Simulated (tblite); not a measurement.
# C3H2F6O: frequency calculation

C3H2F6O (1,1,1,3,3,3-hexafluoro-2-propanol), SMILES OC(C(F)(F)F)C(F)(F)F, computed with GFN2-xTB harmonic vibrations, gas phase (tblite 0.8.0).

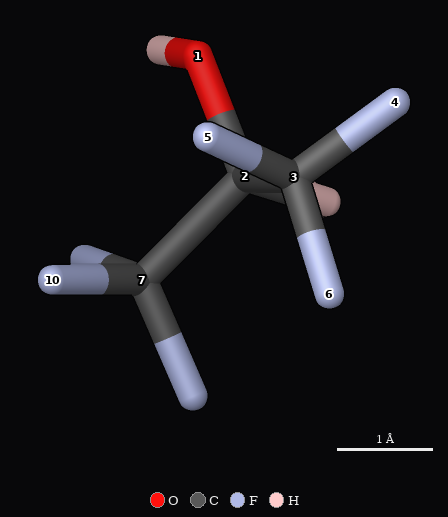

Fig. 1: The structure as given in the input (stick view, seen at a tilt; atoms are numbered from 1 in the order of the input).

**The input**
```
{"job": {"kind": "ir", "xc": "GFN2-xTB", "basis": "xTB"}, "charge": 0, "multiplicity": 1}
O      0.015195     1.647810    -0.041928
C      0.033850     0.308155    -0.397440
C      1.354439    -0.279176     0.137786
F      2.391284     0.237653    -0.520069
F      1.535132    -0.041424     1.429060
F      1.399025    -1.603568    -0.041535
C     -1.180900    -0.455750     0.176232
F     -1.326717    -1.653141    -0.390071
F     -2.295643     0.244636    -0.094613
F     -1.135089    -0.625452     1.491181
H     -0.813615     2.068645    -0.309910
H      0.025433     0.150240    -1.490747
```

The first line tells a small driver script what to run in tblite; the rest is the geometry in Å.

Hardware: 1 CPU thread, shared host.

Command:
```bash
OMP_NUM_THREADS=1 python <driver script> task.json out
```

**Output**
```
mode    cm-1     km/mol
  1      28.8      0.01
  2      62.6      1.50
  3     123.3      2.23
  4     195.4      1.19
  5     220.6      3.66
  6     267.4     20.77
  7     300.1    132.50
  8     311.6      2.37
  9     333.1     34.19
 10     420.0     15.50
 11     461.9     40.01
 12     473.7     14.42
 13     490.0      5.63
 14     558.7      3.09
 15     608.7     62.79
 16     666.5     24.40
 17     817.9     22.04
 18     863.5     27.09
 19    1040.1    201.13
 20    1076.2     27.60
 21    1107.7    307.40
 22    1118.1    431.74
 23    1136.5    176.89
 24    1149.8    239.82
 25    1198.3    265.73
 26    1213.5     26.01
 27    1271.0     29.93
 28    1321.0     71.06
 29    2857.5     16.82
 30    3485.0     51.39
ZPE 150.601  H(298)-E 178.820  G(298)-E 58.790 kJ/mol  S 402.58 J/(mol K)
```

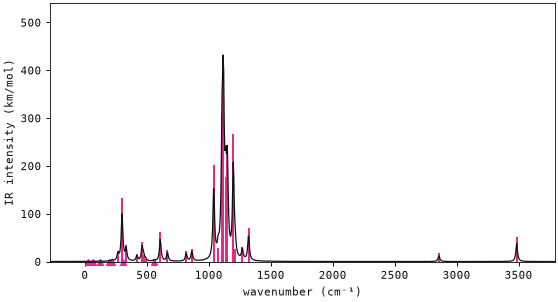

Fig. 2: Harmonic infrared spectrum, unscaled: sticks (degenerate modes added up, dark ones marked on the axis) with a Lorentzian envelope of 16 cm⁻¹ full width, scaled to the tallest stick. 30 modes from 29 to 3485 cm⁻¹, none imaginary. The strongest line is at 1118 cm⁻¹ (432 km/mol).

**Summary**

- outcome: converged
- total energy: −1085.7996 eV
- zero-point energy: 35.9940 kcal/mol
- peak memory: 0.19 GiB

The GFN2-xTB harmonic vibrations run behind this (12 atoms in its input) took 0.33 s of wall time on one thread of Arm Neoverse V2. The machine was shared with other jobs, which can slow a run.
